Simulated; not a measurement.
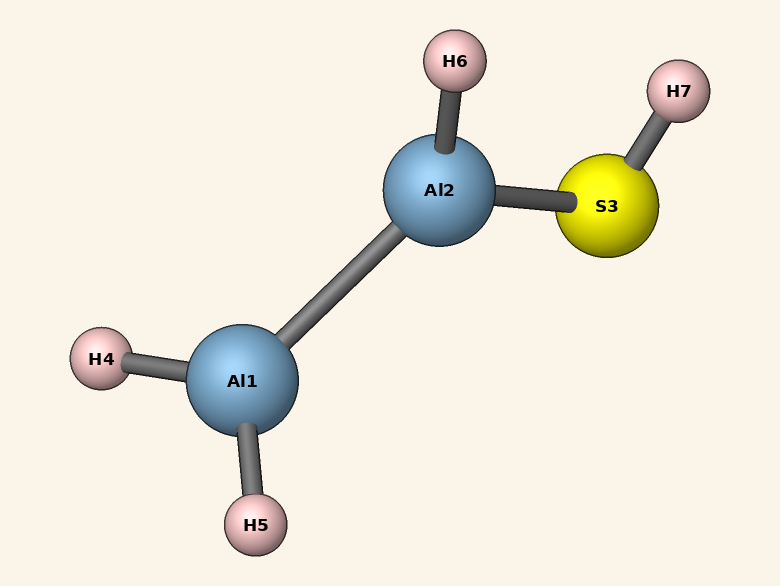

The questions are on Mulliken charges. The geometry was computed by an optimisation with PBE0-D4/def2-TZVP. No frequency run is at hand to confirm it as a minimum. Level of theory: RKS PBE0-D4/def2-TZVP.

Give the Mulliken charges atom by atom.

```csv
atom,value (e)
Al1,0.21
Al2,0.26
S3,−0.35
H4,−0.10
H5,−0.10
H6,−0.10
H7,0.18
```

Mulliken values depend strongly on the basis set and can even reverse the polarity of a bond.

The PBE0-D4/def2-TZVP relaxation behind this (7 atoms in its input) needed 83 s of wall time on 2 threads of Intel Xeon Platinum 8175M. The host was shared, and the program was a development build.
